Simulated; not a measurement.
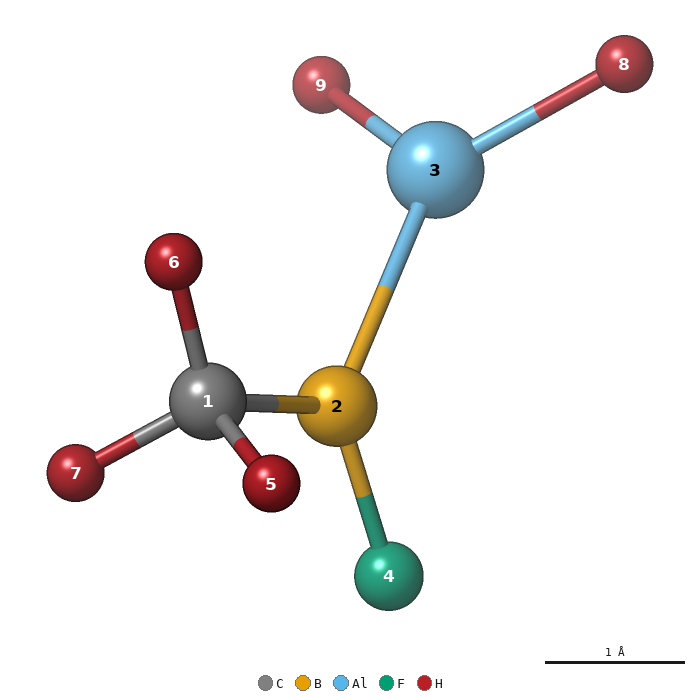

Orthographic view. Distant atoms are faded towards the background colour. The computed structure is the end point of a PBE-D4/def2-SVP optimisation. No frequency run is at hand to confirm it as a minimum.

Give the geometry as a Z-matrix, atoms in numerical order, with these reference atoms: 2 to 1; 3 to 2, 1; 4 to 2, 1, 3; 5 to 1, 2, 4; 6 to 1, 5, 2; 7 to 1, 6, 5; 8 to 3, 2, 4; 9 to 3, 8, 2.

```
C  
B    1   1.574
Al   2   2.165   1   126.7
F    2   1.352   1   115.8   3  -179.7
H    1   1.113   2   110.0   4    52.2
H    1   1.107   5   108.6   2  -127.5
H    1   1.115   6   108.0   5   114.0
H    3   1.610   2   121.9   4   -91.9
H    3   1.610   8   116.0   2   178.0
```

Time and hardware: the calculation behind this (9 atoms in its input) needed 37 s of wall time on 2 threads of AMD EPYC 7R32. The host was shared, so the time is rough. The program was a development build.
